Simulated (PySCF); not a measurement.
# B₂GaH₆N: NMR shifts at several levels of theory, part 2 of 2

PySCF 2.14.0. Atoms count from 0.

## (6) NMR shieldings: PBE0/cc-pVDZ

What the job is given:

```
{"job": {"kind": "nmr", "xc": "PBE0", "basis": "cc-pVDZ", "pop": true}, "charge": 0, "multiplicity": 1}
B      0.056164    -1.292076     0.796299
N      0.142193    -0.066737     0.064995
B      1.392791     0.602637    -0.111811
Ga    -1.422680     0.677867    -0.685557
H     -1.016769    -1.844826     0.917348
H      1.050503    -1.770253     1.292687
H      1.434346     1.646276    -0.728680
H      2.403998     0.125321     0.351040
H     -2.725193    -0.173698    -0.551932
H     -1.263840     2.075821    -1.362612
```

Method: GIAO PBE0/cc-pVDZ NMR shielding, non-relativistic, gas phase.

Output:

```text
coarse grid: 37728 points
cycle   1  E = -2032.4775960810  dE = -4.313e-01  |g| = 3.857e-01  |ddm| = 5.956e+00
cycle   2  E = -2032.4368239964  dE =  4.077e-02  |g| = 5.727e-01  |ddm| = 1.941e+00
cycle   3  E = -2032.5144570461  dE = -7.763e-02  |g| = 7.843e-02  |ddm| = 1.005e+00
cycle   4  E = -2032.5159390576  dE = -1.482e-03  |g| = 1.713e-02  |ddm| = 1.957e-01
cycle   5  E = -2032.5160159822  dE = -7.692e-05  |g| = 2.157e-03  |ddm| = 5.356e-02
cycle   6  E = -2032.5160174810  dE = -1.499e-06  |g| = 4.752e-04  |ddm| = 6.290e-03
final grid: 78936 points
cycle   7  E = -2032.5160241606  dE = -4.254e-08  |g| = 3.139e-04  |ddm| = 2.160e-03
cycle   8  E = -2032.5160241747  dE = -1.408e-08  |g| = 2.334e-04  |ddm| = 1.366e-03
cycle   9  E = -2032.5160241927  dE = -1.800e-08  |g| = 1.730e-05  |ddm| = 6.095e-04
cycle  10  E = -2032.5160241928  dE = -5.639e-11  |g| = 5.470e-06  |ddm| = 4.964e-05
converged SCF energy = -2032.5160241928

GIAO shielding tensors (ppm)
atom      isotropic    diamagn.    paramagn.     s11        s22        s33       span
  0 B       55.702     200.274    -144.572     13.763     41.699    111.643     97.880
  1 N       42.497     289.302    -246.804    -83.639    -82.579    293.710    377.349
  2 B       55.709     200.267    -144.558     13.765     41.709    111.652     97.887
  3 Ga    1474.524    2638.895   -1164.371   1312.667   1492.178   1618.725    306.058
  4 H       24.885      30.780      -5.895     22.355     24.603     27.697      5.342
  5 H       24.979      30.468      -5.490     23.651     25.534     25.752      2.101
  6 H       24.884      30.773      -5.889     22.354     24.606     27.692      5.338
  7 H       24.977      30.460      -5.484     23.652     25.529     25.748      2.096
  8 H       25.072      28.183      -3.111     19.741     20.145     35.331     15.590
  9 H       25.077      28.192      -3.114     19.742     20.145     35.346     15.604
```

Run time: 8.1 s. Hardware: 1 thread of Arm Neoverse V1, shared host; peak memory 0.56 GiB.

Key values: δ B0 58.1, N1 230.6, Ga3 418, H4 6.36, H8 6.22 ppm (means over like atoms).

## (7) Shielding tensors: PBE0/cc-pVTZ

Settings changed since step 6:

```diff
@@ -1,2 +1,2 @@
-{"job": {"kind": "nmr", "xc": "PBE0", "basis": "cc-pVDZ", "pop": true}, "charge": 0, "multiplicity": 1}
+{"job": {"kind": "nmr", "xc": "PBE0", "basis": "cc-pVTZ", "pop": true}, "charge": 0, "multiplicity": 1}
 B      0.056164    -1.292076     0.796299
```

Method: GIAO PBE0/cc-pVTZ NMR shielding, non-relativistic, gas phase.

Output:

```text
coarse grid: 37728 points
cycle   1  E = -2032.5639117466  dE = -4.470e-01  |g| = 5.561e-01  |ddm| = 8.121e+00
cycle   2  E = -2032.5045977029  dE =  5.931e-02  |g| = 7.737e-01  |ddm| = 5.788e+00
cycle   3  E = -2032.6165178276  dE = -1.119e-01  |g| = 1.251e-01  |ddm| = 3.407e+00
cycle   4  E = -2032.6196278290  dE = -3.110e-03  |g| = 3.046e-02  |ddm| = 4.713e-01
cycle   5  E = -2032.6197767660  dE = -1.489e-04  |g| = 1.878e-03  |ddm| = 1.261e-01
cycle   6  E = -2032.6197779519  dE = -1.186e-06  |g| = 3.722e-04  |ddm| = 1.086e-02
final grid: 78936 points
cycle   7  E = -2032.6197660267  dE = -1.791e-08  |g| = 4.363e-04  |ddm| = 4.098e-03
cycle   8  E = -2032.6197659683  dE =  5.840e-08  |g| = 6.859e-04  |ddm| = 3.143e-03
cycle   9  E = -2032.6197660681  dE = -9.981e-08  |g| = 8.135e-05  |ddm| = 1.411e-03
cycle  10  E = -2032.6197660693  dE = -1.115e-09  |g| = 7.950e-06  |ddm| = 3.297e-04
cycle  11  E = -2032.6197660693  dE = -2.774e-11  |g| = 2.242e-06  |ddm| = 3.840e-05
converged SCF energy = -2032.6197660693

GIAO shielding tensors (ppm)
atom      isotropic    diamagn.    paramagn.     s11        s22        s33       span
  0 B       45.145     197.780    -152.635      1.031     29.940    104.466    103.435
  1 N       27.849     285.588    -257.739   -107.887   -101.279    292.712    400.599
  2 B       45.155     197.776    -152.620      1.041     29.946    104.479    103.438
  3 Ga    1371.138    2638.117   -1266.979   1206.046   1376.846   1530.522    324.477
  4 H       25.102      30.159      -5.057     22.345     24.814     28.146      5.801
  5 H       25.142      29.731      -4.588     23.506     25.665     26.256      2.750
  6 H       25.100      30.153      -5.053     22.343     24.816     28.141      5.797
  7 H       25.140      29.723      -4.583     23.508     25.659     26.253      2.745
  8 H       25.221      28.021      -2.800     20.193     20.329     35.140     14.947
  9 H       25.226      28.030      -2.804     20.195     20.329     35.154     14.960
```

It took 24 s on 1 thread of Arm Neoverse V1, shared host; peak memory 0.96 GiB.

Key values: δ B0 57.6, N1 238.9, Ga3 431, H4 6.17, H8 6.07 ppm (means over like atoms).

## (8) Nuclear shieldings: PBE0/aug-cc-pVDZ

Settings changed since step 7:

```diff
@@ -1,2 +1,2 @@
-{"job": {"kind": "nmr", "xc": "PBE0", "basis": "cc-pVTZ", "pop": true}, "charge": 0, "multiplicity": 1}
+{"job": {"kind": "nmr", "xc": "PBE0", "basis": "aug-cc-pVDZ", "pop": true}, "charge": 0, "multiplicity": 1}
 B      0.056164    -1.292076     0.796299
```

Level: GIAO PBE0/aug-cc-pVDZ NMR shielding, non-relativistic, gas phase.

Output:

```text
coarse grid: 37728 points
cycle   1  E = -2032.4821989521  dE = -4.342e-01  |g| = 4.028e-01  |ddm| = 8.305e+00
cycle   2  E = -2032.4376562841  dE =  4.454e-02  |g| = 5.964e-01  |ddm| = 2.618e+00
cycle   3  E = -2032.5209943659  dE = -8.334e-02  |g| = 8.408e-02  |ddm| = 1.194e+00
cycle   4  E = -2032.5226434901  dE = -1.649e-03  |g| = 1.853e-02  |ddm| = 3.100e-01
cycle   5  E = -2032.5227264353  dE = -8.295e-05  |g| = 2.282e-03  |ddm| = 7.537e-02
cycle   6  E = -2032.5227280465  dE = -1.611e-06  |g| = 5.554e-04  |ddm| = 8.408e-03
final grid: 78936 points
cycle   7  E = -2032.5227358672  dE = -5.665e-08  |g| = 3.864e-04  |ddm| = 6.676e-03
cycle   8  E = -2032.5227358856  dE = -1.841e-08  |g| = 3.000e-04  |ddm| = 2.182e-03
cycle   9  E = -2032.5227359138  dE = -2.819e-08  |g| = 2.515e-05  |ddm| = 8.893e-04
cycle  10  E = -2032.5227359139  dE = -1.073e-10  |g| = 8.097e-06  |ddm| = 9.523e-05
converged SCF energy = -2032.5227359139

GIAO shielding tensors (ppm)
atom      isotropic    diamagn.    paramagn.     s11        s22        s33       span
  0 B       53.281     241.602    -188.321     11.866     37.767    110.210     98.344
  1 N       43.616     285.945    -242.329    -82.535    -82.110    295.492    378.026
  2 B       53.291     241.569    -188.278     11.873     37.774    110.226     98.353
  3 Ga    1460.514    2638.840   -1178.327   1298.378   1481.917   1601.247    302.869
  4 H       24.981      31.753      -6.772     22.371     24.842     27.730      5.359
  5 H       25.033      31.049      -6.016     23.504     25.721     25.875      2.372
  6 H       24.979      31.739      -6.759     22.369     24.844     27.725      5.355
  7 H       25.031      31.042      -6.011     23.505     25.715     25.872      2.367
  8 H       25.074      27.604      -2.530     19.940     20.174     35.108     15.167
  9 H       25.079      27.617      -2.537     19.941     20.174     35.122     15.181
```

Wall time 15 s (1 thread of Arm Neoverse V1, shared host); peak memory 0.9 GiB.

Key values: δ B0 56.9, N1 226.2, Ga3 414, H4 6.39, H8 6.32 ppm (means over like atoms).

## (9) Shielding tensors: PBE0/pcSseg-0

Settings changed since step 8:

```diff
@@ -1,2 +1,2 @@
-{"job": {"kind": "nmr", "xc": "PBE0", "basis": "aug-cc-pVDZ", "pop": true}, "charge": 0, "multiplicity": 1}
+{"job": {"kind": "nmr", "xc": "PBE0", "basis": "pcSseg-0", "pop": true}, "charge": 0, "multiplicity": 1}
 B      0.056164    -1.292076     0.796299
```

Level: GIAO PBE0/pcSseg-0 NMR shielding, non-relativistic, gas phase.

Output:

```text
coarse grid: 37728 points
cycle   1  E = -2030.0706374802  dE = -9.431e-01  |g| = 3.191e-01  |ddm| = 2.983e+00
cycle   2  E = -2030.0507145697  dE =  1.992e-02  |g| = 4.423e-01  |ddm| = 7.001e-01
cycle   3  E = -2030.0943867711  dE = -4.367e-02  |g| = 6.623e-02  |ddm| = 4.235e-01
cycle   4  E = -2030.0954058405  dE = -1.019e-03  |g| = 9.884e-03  |ddm| = 8.346e-02
cycle   5  E = -2030.0954309308  dE = -2.509e-05  |g| = 1.308e-03  |ddm| = 1.667e-02
cycle   6  E = -2030.0954315574  dE = -6.266e-07  |g| = 3.082e-04  |ddm| = 2.740e-03
final grid: 78936 points
cycle   7  E = -2030.0954203328  dE = -1.762e-08  |g| = 2.761e-04  |ddm| = 9.825e-04
cycle   8  E = -2030.0954203203  dE =  1.253e-08  |g| = 3.815e-04  |ddm| = 8.138e-04
cycle   9  E = -2030.0954203566  dE = -3.633e-08  |g| = 6.698e-05  |ddm| = 4.090e-04
cycle  10  E = -2030.0954203577  dE = -1.090e-09  |g| = 2.217e-06  |ddm| = 6.094e-05
cycle  11  E = -2030.0954203577  dE = -2.728e-12  |g| = 4.843e-07  |ddm| = 4.323e-06
converged SCF energy = -2030.0954203577

GIAO shielding tensors (ppm)
atom      isotropic    diamagn.    paramagn.     s11        s22        s33       span
  0 B       43.123     195.574    -152.451     -8.398     30.189    107.576    115.974
  1 N       33.052     321.957    -288.906   -110.877    -93.463    303.495    414.372
  2 B       43.132     195.562    -152.430     -8.393     30.198    107.590    115.983
  3 Ga    1418.776    2631.921   -1213.144   1210.072   1463.457   1582.799    372.726
  4 H       25.424      29.835      -4.411     22.717     25.597     27.957      5.239
  5 H       25.418      29.762      -4.343     23.878     26.117     26.260      2.382
  6 H       25.422      29.831      -4.408     22.718     25.599     27.950      5.232
  7 H       25.416      29.753      -4.337     23.880     26.114     26.253      2.373
  8 H       25.817      29.230      -3.414     20.623     21.330     35.497     14.874
  9 H       25.823      29.241      -3.418     20.626     21.331     35.512     14.886
```

It took 4.6 s on 1 thread of Arm Neoverse V1, shared host; peak memory 0.53 GiB.

In short: δ B0 61.8, N1 233.0, Ga3 495, H4 7.41, H8 7.01 ppm (means over like atoms).

## (10) Comparing the runs: NMR shifts

Shifts (ppm), means over like atoms, with basis size and wall time:

```tsv
run	H8	H4	B0	N1	Ga3	functions	time
PBE0/6-31G*	6.73	6.38	55.2	209.1	401	86	7.1 s
PBE0/def2-SVP	6.13	6.26	57.5	224.8	427	104	7.7 s
PBE0/def2-TZVP	6.20	6.29	58.2	240.7	453	177	17 s
PBE0/cc-pVDZ	6.22	6.36	58.1	230.6	418	99	8.1 s
PBE0/cc-pVTZ	6.07	6.17	57.6	238.9	431	217	24 s
PBE0/aug-cc-pVDZ	6.32	6.39	56.9	226.2	414	159	15 s
PBE0/pcSseg-0	7.01	7.41	61.8	233.0	495	64	4.6 s
```

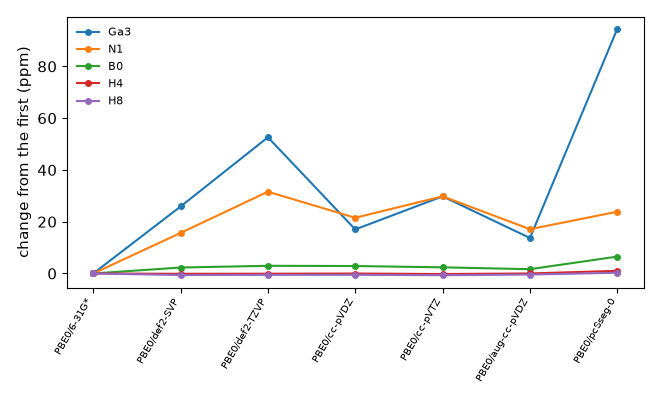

How the tabulated atoms move from run to run.

## (11) What came out

What follows sums up all 2 parts.

| quantity | value |
| --- | --- |
| point group | C2 |
| rotational constants (main isotopes) | 9.75, 3.23, 2.43 GHz |
| 1H shifts against TMS (PBE0/6-31G*, means over atoms taken as alike) | 6.73, 6.38 ppm |
| 11B shifts against BF3·OEt2 (PBE0/6-31G*, means over atoms taken as alike) | 55.2 ppm |
| 15N shifts against NH3 (PBE0/6-31G*) | 209.1 ppm |
| 71Ga shifts against GaH4- (PBE0/6-31G*) | 401 ppm |
| range of the shift of Ga3 | 401 to 495 ppm |

**Reading.** Single values in the summary come from the first sound run of each kind (PBE0/6-31G*), which need not be the best level. The start of the PBE0/def2-SVP relaxation was shaken at random by about 0.01 Å, so part of the energy gained, and of the first lengths quoted, undoes that. The optimisation took 6 steps and gained 0.156 eV; among the close pairs (by a distance rule), B0–H5 changed most, from 1.135 to 1.210 Å. No frequency check was run at this level, so the end point may be a saddle. At PBE0/6-31G*: Shielding is most anisotropic at N1 (span 360 ppm, paramagnetic term -255 ppm). In ppm, Ga3 moves most: its shift spreads over 95 ppm, from 401 (PBE0/6-31G*) to 495 (PBE0/pcSseg-0). Part of that comes from the computed reference. Spin-orbit coupling is left out, which matters for shieldings and couplings at and beside the heavy atoms.
